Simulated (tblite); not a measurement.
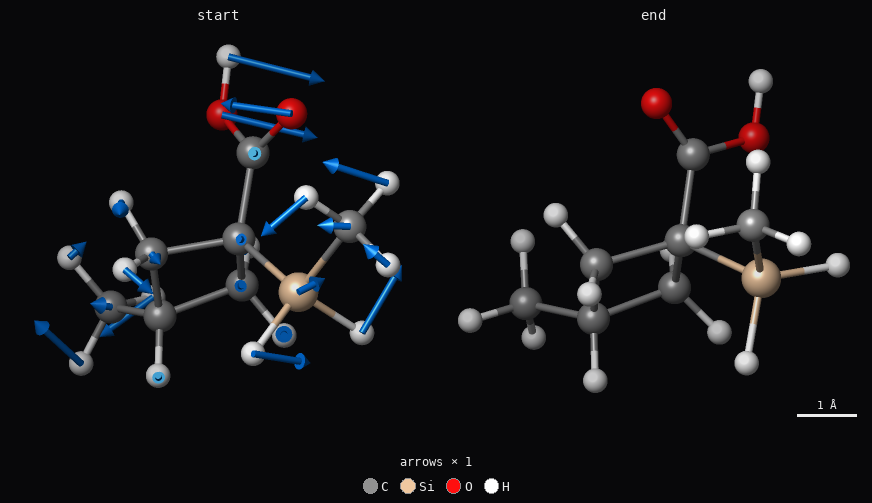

The structure of C7H14O2Si before (left) and after (right) a relaxation, at one scale. The blue arrows give the displacements, at their true length.

Style: ball-and-stick. Shown from a free direction.

Method: tblite, GFN2-xTB geometry optimisation, gas phase. 

### What changed between the two?

The largest move after the best rigid fit is that of an H atom, 1.70 Å. Largest moves by element: H 1.70 Å, O 1.68 Å, C 0.59 Å, Si 0.58 Å. Among the contacts that change: C–O 1.400 → 1.350 Å, C–O 1.254 → 1.206 Å, C–Si 1.869 → 1.917 Å, C–Si 1.846 → 1.893 Å. Among the angles between lasting bonds that change: C–O–H 123.6° → 109.7°, Si–C–C 115.2° → 107.2°, C–C–H 108.6° → 115.5°. Among other motions, torsion angles change about C–C by about 90°, C–C by about 55°, C–Si by about 40°. After 211 geometry steps the energy has fallen by 124.4 kJ/mol.

The GFN2-xTB geometry optimisation behind this (24 atoms in its input) took 2.2 s (wall time) on one thread of Arm Neoverse V1, with a peak memory of 0.18 GiB. The host was shared with other jobs.
